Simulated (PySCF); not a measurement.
# C3H7ClSi: core binding energies at several levels of theory, part 3 of 4

PySCF 2.14.0. Atoms count from 0. Earlier steps stand in the parts before.

## (7) X-ray photoelectron lines: HF, X2C

Job settings and geometry (Å):

```
{"job": {"kind": "xps", "xc": "HF"}, "charge": 0, "multiplicity": 1}
C      1.708992    -0.755221    -0.323438
Si     0.226326    -0.065923     0.558049
Cl     0.491272    -0.048265     2.610798
C     -0.877096     1.217635    -0.165703
C     -1.496698    -0.214069    -0.072081
H      2.594530    -0.125064    -0.152087
H      1.935774    -1.774423     0.022095
H      1.504284    -0.786069    -1.404517
H     -1.327131     1.977470     0.483096
H     -0.684569     1.599867    -1.175290
H     -1.695827    -0.722320    -1.023189
H     -2.324531    -0.330789     0.636415
```

With the program's defaults for keys left out, this is: delta-SCF UKS HF, pcX-2 on the ionised atom, pcseg-1 elsewhere, spin-free X2C.

The log of the run:

```text
ground state, core basis on atom 0 (C), 144 functions
  cycle   1  E = -867.86131624  |g| = 3.67e-01
  cycle   2  E = -867.91082893  |g| = 1.26e-01
  cycle   3  E = -867.91610327  |g| = 4.47e-02
  cycle   4  E = -867.91688131  |g| = 5.53e-03
  cycle   5  E = -867.91689651  |g| = 1.94e-03
  cycle   6  E = -867.91689827  |g| = 5.80e-04
  cycle   7  E = -867.91689847  |g| = 1.79e-04
  E(ground) = -867.91689847 Eh
hole in C 1s of atom 0
  cycle   1  E = -856.67829602  |g| = 1.49e+00
  cycle   2  E = -857.04045964  |g| = 7.61e-01
  cycle   3  E = -857.23266069  |g| = 1.00e-01
  cycle   4  E = -857.23703468  |g| = 2.26e-02
  cycle   5  E = -857.23754580  |g| = 1.46e-02
  cycle   6  E = -857.23792384  |g| = 7.22e-03
  cycle   7  E = -857.23805257  |g| = 2.10e-03
  cycle   8  E = -857.23806168  |g| = 6.58e-04
  cycle   9  E = -857.23806230  |g| = 1.99e-04
  E(ion) = -857.23806230 Eh   <S^2> = 0.7840   hole on atom = 1.000   binding energy = 290.586 eV
ground state, core basis on atom 1 (Si), 155 functions
  cycle   1  E = -867.99245145  |g| = 7.54e-02
  cycle   2  E = -867.99275409  |g| = 9.93e-03
  cycle   3  E = -867.99277477  |g| = 3.71e-03
  cycle   4  E = -867.99277875  |g| = 8.15e-04
  cycle   5  E = -867.99277919  |g| = 2.60e-04
  E(ground) = -867.99277919 Eh
hole in Si 1s of atom 1
  cycle   1  E = -799.02178772  |g| = 4.32e+00
  cycle   2  E = -799.91415629  |g| = 1.08e+00
  cycle   3  E = -800.06820057  |g| = 1.73e-01
  cycle   4  E = -800.08204329  |g| = 4.83e-02
  cycle   5  E = -800.08339974  |g| = 7.56e-03
  cycle   6  E = -800.08349799  |g| = 3.61e-03
  cycle   7  E = -800.08352247  |g| = 2.25e-03
  cycle   8  E = -800.08353855  |g| = 1.39e-03
  cycle   9  E = -800.08354776  |g| = 6.80e-04
  cycle  10  E = -800.08354988  |g| = 2.63e-04
  E(ion) = -800.08354988 Eh   <S^2> = 0.7569   hole on atom = 1.000   binding energy = 1847.904 eV
hole in Si 2p of atom 1
  cycle   1  E = -863.73572297  |g| = 1.22e+00
  cycle   2  E = -863.99126918  |g| = 4.94e-01
  cycle   3  E = -864.06277527  |g| = 6.90e-02
  cycle   4  E = -864.06554104  |g| = 2.06e-02
  cycle   5  E = -864.06592021  |g| = 6.30e-03
  cycle   6  E = -864.06599937  |g| = 3.18e-03
  cycle   7  E = -864.06601954  |g| = 1.86e-03
  cycle   8  E = -864.06603017  |g| = 1.01e-03
  cycle   9  E = -864.06603422  |g| = 5.04e-04
  cycle  10  E = -864.06603527  |g| = 2.50e-04
  E(ion) = -864.06603527 Eh   <S^2> = 0.7592   hole on atom = 1.002   binding energy = 106.852 eV
  2p3/2 = 106.671 eV   2p1/2 = 107.266 eV
ground state, core basis on atom 2 (Cl), 155 functions
  cycle   1  E = -868.10172857  |g| = 1.15e-01
  cycle   2  E = -868.10193716  |g| = 9.69e-03
  cycle   3  E = -868.10194868  |g| = 2.74e-03
  cycle   4  E = -868.10195052  |g| = 7.80e-04
  cycle   5  E = -868.10195085  |g| = 2.96e-04
  E(ground) = -868.10195085 Eh
hole in Cl 1s of atom 2
  cycle   1  E = -762.90112287  |g| = 5.42e+00
  cycle   2  E = -764.00549411  |g| = 1.15e+00
  cycle   3  E = -764.12117295  |g| = 1.07e-01
  cycle   4  E = -764.12344377  |g| = 1.89e-02
  cycle   5  E = -764.12360448  |g| = 5.20e-03
  cycle   6  E = -764.12362388  |g| = 1.66e-03
  cycle   7  E = -764.12362680  |g| = 5.73e-04
  cycle   8  E = -764.12362724  |g| = 2.22e-04
  E(ion) = -764.12362724 Eh   <S^2> = 0.7527   hole on atom = 1.000   binding energy = 2829.394 eV
hole in Cl 2p of atom 2
  cycle   1  E = -860.08214026  |g| = 1.63e+00
  cycle   2  E = -860.48850805  |g| = 5.58e-01
  cycle   3  E = -860.53603477  |g| = 3.26e-02
  cycle   4  E = -860.53662170  |g| = 1.43e-02
  cycle   5  E = -860.53675620  |g| = 5.41e-03
  cycle   6  E = -860.53679261  |g| = 1.98e-03
  cycle   7  E = -860.53679851  |g| = 7.29e-04
  cycle   8  E = -860.53679933  |g| = 3.10e-04
  E(ion) = -860.53679933 Eh   <S^2> = 0.7581   hole on atom = 1.001   binding energy = 205.858 eV
  2p3/2 = 205.305 eV   2p1/2 = 206.911 eV
ground state, core basis on atom 3 (C), 144 functions
  cycle   1  E = -867.92039387  |g| = 3.21e-02
  cycle   2  E = -867.92054882  |g| = 6.51e-03
  cycle   3  E = -867.92056077  |g| = 2.85e-03
  cycle   4  E = -867.92056330  |g| = 5.47e-04
  cycle   5  E = -867.92056348  |g| = 1.70e-04
  E(ground) = -867.92056348 Eh
hole in C 1s of atom 3
  cycle   1  E = -856.69393357  |g| = 1.50e+00
  cycle   2  E = -857.02358220  |g| = 8.49e-01
  cycle   3  E = -857.26534499  |g| = 1.10e-01
  cycle   4  E = -857.27092933  |g| = 2.29e-02
  cycle   5  E = -857.27162111  |g| = 1.45e-02
  cycle   6  E = -857.27205392  |g| = 7.85e-03
  cycle   7  E = -857.27222454  |g| = 2.67e-03
  cycle   8  E = -857.27224301  |g| = 7.77e-04
  cycle   9  E = -857.27224418  |g| = 3.31e-04
  E(ion) = -857.27224418 Eh   <S^2> = 0.7937   hole on atom = 1.000   binding energy = 289.756 eV
```

Wall time 23 s (1 thread of Arm Neoverse V2, shared host); peak memory 0.58 GiB.

The holes in one table. −ε is the ground-state orbital energy:

```tsv
hole	stands for	environment	ΔSCF (eV; 2p as the shell's mean)	−ε (eV)	⟨S²⟩
C1s on C0	C0	methyl carbon bonded to Si	290.59	305.8	0.784
Si1s on Si1	Si1	silicon bonded to 3 C, Cl, in a 3-membered ring	1847.90	1876.8	0.757
Si2p on Si1	Si1	silicon bonded to 3 C, Cl, in a 3-membered ring	106.87	115.9	0.759
Cl1s on Cl2	Cl2	chlorine bonded to Si	2829.39	2862.7	0.753
Cl2p on Cl2	Cl2	chlorine bonded to Si	205.84	218.2	0.758
C1s on C3	C3, C4	three-membered-ring carbon	289.76	305.5	0.794
```

Each hole run stands for the others of its class of like atoms.

With the spin-orbit splitting: Si1 2p3/2 106.67, 2p1/2 107.27 eV; Cl2 2p3/2 205.31, 2p1/2 206.91 eV. The table gives each 2p level as the mean over the whole 2p shell (two parts 2p3/2, one part 2p1/2), which differs a little from the single hole in the log.

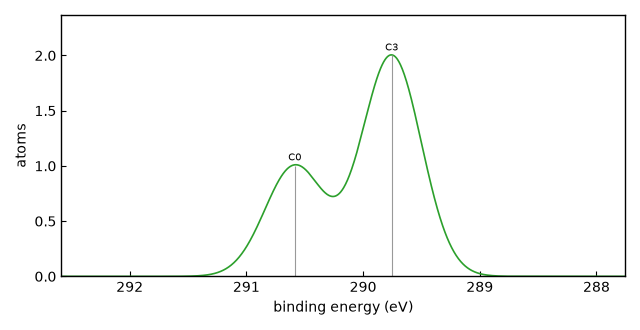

The C1s photoelectron lines, weighted by the number of atoms. Lines are broadened to a width of 0.60 eV (Gaussian).

## (8) Core-electron binding energies: SCAN, X2C

Same as in step 7 but for these lines:

```diff
@@ -1,2 +1,2 @@
-{"job": {"kind": "xps", "xc": "HF"}, "charge": 0, "multiplicity": 1}
+{"job": {"kind": "xps", "basis": "pcX-1"}, "charge": 0, "multiplicity": 1}
 C      1.708992    -0.755221    -0.323438
```

Level: delta-SCF UKS SCAN, pcX-1 on the ionised atom, pcseg-1 elsewhere, spin-free X2C.

The log of the run:

```text
ground state, core basis on atom 0 (C), 123 functions
  cycle   1  E = -869.93372941  |g| = 5.84e-01
  cycle   2  E = -869.83257805  |g| = 8.15e-01
  cycle   3  E = -870.02405333  |g| = 1.16e-01
  cycle   4  E = -870.02816861  |g| = 3.20e-02
  cycle   5  E = -870.02841432  |g| = 9.58e-03
  cycle   6  E = -870.02843642  |g| = 3.01e-03
  cycle   7  E = -870.02844196  |g| = 7.70e-04
  cycle   8  E = -870.02844016  |g| = 3.15e-04
  E(ground) = -870.07006913 Eh
hole in C 1s of atom 0
  cycle   1  E = -858.78090996  |g| = 1.50e+00
  cycle   2  E = -858.10741144  |g| = 1.77e+00
  cycle   3  E = -859.26557844  |g| = 3.99e-01
  cycle   4  E = -859.30460138  |g| = 2.62e-01
  cycle   5  E = -859.34588690  |g| = 5.17e-02
  cycle   6  E = -859.34718830  |g| = 2.25e-02
  cycle   7  E = -859.34752055  |g| = 3.92e-03
  cycle   8  E = -859.34753439  |g| = 1.90e-03
  cycle   9  E = -859.34753878  |g| = 6.35e-04
  cycle  10  E = -859.34753925  |g| = 2.12e-04
  E(ion) = -859.38753541 Eh   <S^2> = 0.7672   hole on atom = 1.000   binding energy = 290.687 eV
ground state, core basis on atom 1 (Si), 135 functions
  cycle   1  E = -870.12638199  |g| = 1.83e-01
  cycle   2  E = -870.12620924  |g| = 5.05e-02
  cycle   3  E = -870.12607579  |g| = 4.99e-02
  cycle   4  E = -870.12675879  |g| = 7.25e-03
  cycle   5  E = -870.12677323  |g| = 2.75e-03
  cycle   6  E = -870.12677368  |g| = 2.14e-04
  E(ground) = -870.12637827 Eh
hole in Si 1s of atom 1
  cycle   1  E = -801.17442870  |g| = 4.35e+00
  cycle   2  E = -801.03423807  |g| = 2.26e+00
  cycle   3  E = -801.54842366  |g| = 1.03e+00
  cycle   4  E = -802.17540388  |g| = 3.29e-01
  cycle   5  E = -802.23268117  |g| = 1.13e-01
  cycle   6  E = -802.23842561  |g| = 5.34e-02
  cycle   7  E = -802.23997163  |g| = 1.32e-02
  cycle   8  E = -802.24008908  |g| = 4.52e-03
  cycle   9  E = -802.24010257  |g| = 1.47e-03
  cycle  10  E = -802.24010394  |g| = 3.38e-04
  E(ion) = -802.24651106 Eh   <S^2> = 0.7528   hole on atom = 1.000   binding energy = 1847.105 eV
hole in Si 2p of atom 1
  cycle   1  E = -865.83057440  |g| = 1.24e+00
  cycle   2  E = -865.48363800  |g| = 1.29e+00
  cycle   3  E = -866.06862056  |g| = 3.81e-01
  cycle   4  E = -866.15534260  |g| = 9.79e-02
  cycle   5  E = -866.15941758  |g| = 5.23e-02
  cycle   6  E = -866.16094558  |g| = 1.11e-02
  cycle   7  E = -866.16101110  |g| = 4.77e-03
  cycle   8  E = -866.16102508  |g| = 1.64e-03
  cycle   9  E = -866.16102650  |g| = 2.49e-04
  E(ion) = -866.17056103 Eh   <S^2> = 0.7516   hole on atom = 1.002   binding energy = 107.643 eV
  2p3/2 = 107.361 eV   2p1/2 = 107.988 eV
ground state, core basis on atom 2 (Cl), 135 functions
  cycle   1  E = -870.20994981  |g| = 3.14e-01
  cycle   2  E = -870.20973759  |g| = 5.39e-02
  cycle   3  E = -870.20921384  |g| = 6.69e-02
  cycle   4  E = -870.21056324  |g| = 7.33e-03
  cycle   5  E = -870.21056842  |g| = 3.48e-03
  cycle   6  E = -870.21056940  |g| = 5.90e-04
  cycle   7  E = -870.21056829  |g| = 1.50e-04
  E(ground) = -870.23596726 Eh
hole in Cl 1s of atom 2
  cycle   1  E = -765.01586867  |g| = 5.47e+00
  cycle   2  E = -765.57001638  |g| = 2.10e+00
  cycle   3  E = -765.97423946  |g| = 7.53e-01
  cycle   4  E = -766.16519007  |g| = 3.93e-01
  cycle   5  E = -766.25309263  |g| = 1.24e-01
  cycle   6  E = -766.26104140  |g| = 3.89e-02
  cycle   7  E = -766.26171070  |g| = 1.81e-02
  cycle   8  E = -766.26188928  |g| = 2.60e-03
  cycle   9  E = -766.26189248  |g| = 9.50e-04
  cycle  10  E = -766.26189390  |g| = 2.05e-04
  E(ion) = -766.29569378 Eh   <S^2> = 0.7521   hole on atom = 1.000   binding energy = 2828.359 eV
hole in Cl 2p of atom 2
  cycle   1  E = -862.15064370  |g| = 1.70e+00
  cycle   2  E = -862.19610610  |g| = 1.20e+00
  cycle   3  E = -862.54133921  |g| = 3.37e-01
  cycle   4  E = -862.59591150  |g| = 1.75e-01
  cycle   5  E = -862.61372393  |g| = 4.04e-02
  cycle   6  E = -862.61455946  |g| = 1.53e-02
  cycle   7  E = -862.61469014  |g| = 2.25e-03
  cycle   8  E = -862.61469333  |g| = 5.67e-04
  cycle   9  E = -862.61469332  |g| = 1.24e-04
  E(ion) = -862.64924772 Eh   <S^2> = 0.7516   hole on atom = 1.001   binding energy = 206.445 eV
  2p3/2 = 205.850 eV   2p1/2 = 207.492 eV
ground state, core basis on atom 3 (C), 123 functions
  cycle   1  E = -870.02882100  |g| = 3.27e-02
  cycle   2  E = -870.02846305  |g| = 4.66e-02
  cycle   3  E = -870.02903198  |g| = 4.92e-03
  cycle   4  E = -870.02903579  |g| = 3.12e-03
  cycle   5  E = -870.02903828  |g| = 4.93e-04
  E(ground) = -870.07041584 Eh
hole in C 1s of atom 3
  cycle   1  E = -858.78985820  |g| = 1.51e+00
  cycle   2  E = -857.99359546  |g| = 1.88e+00
  cycle   3  E = -859.31447221  |g| = 3.58e-01
  cycle   4  E = -859.36282862  |g| = 1.22e-01
  cycle   5  E = -859.37061665  |g| = 4.71e-02
  cycle   6  E = -859.37191086  |g| = 8.62e-03
  cycle   7  E = -859.37195356  |g| = 4.34e-03
  cycle   8  E = -859.37196785  |g| = 1.74e-03
  cycle   9  E = -859.37197079  |g| = 7.88e-04
  cycle  10  E = -859.37197225  |g| = 2.56e-04
  E(ion) = -859.41198170 Eh   <S^2> = 0.7710   hole on atom = 1.000   binding energy = 290.031 eV
```

It took 26 s on 1 thread of Arm Neoverse V2, shared host; peak memory 0.5 GiB.

The holes in one table. −ε is the ground-state orbital energy:

```tsv
hole	stands for	environment	ΔSCF (eV; 2p as the shell's mean)	−ε (eV)	⟨S²⟩
C1s on C0	C0	methyl carbon bonded to Si	290.69	273.7	0.767
Si1s on Si1	Si1	silicon bonded to 3 C, Cl, in a 3-membered ring	1847.11	1794.1	0.753
Si2p on Si1	Si1	silicon bonded to 3 C, Cl, in a 3-membered ring	107.57	96.9	0.752
Cl1s on Cl2	Cl2	chlorine bonded to Si	2828.36	2763.6	0.752
Cl2p on Cl2	Cl2	chlorine bonded to Si	206.40	193.3	0.752
C1s on C3	C3, C4	three-membered-ring carbon	290.03	273.5	0.771
```

Each hole run stands for the others of its class of like atoms.

With the spin-orbit splitting: Si1 2p3/2 107.36, 2p1/2 107.99 eV; Cl2 2p3/2 205.85, 2p1/2 207.49 eV. The table gives each 2p level as the mean over the whole 2p shell (two parts 2p3/2, one part 2p1/2), which differs a little from the single hole in the log.

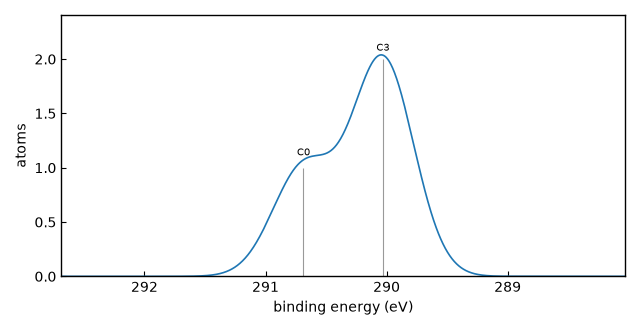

The C1s photoelectron lines, weighted by the number of atoms. Lines are broadened to a width of 0.60 eV (Gaussian).

[end of part 3 of 4]
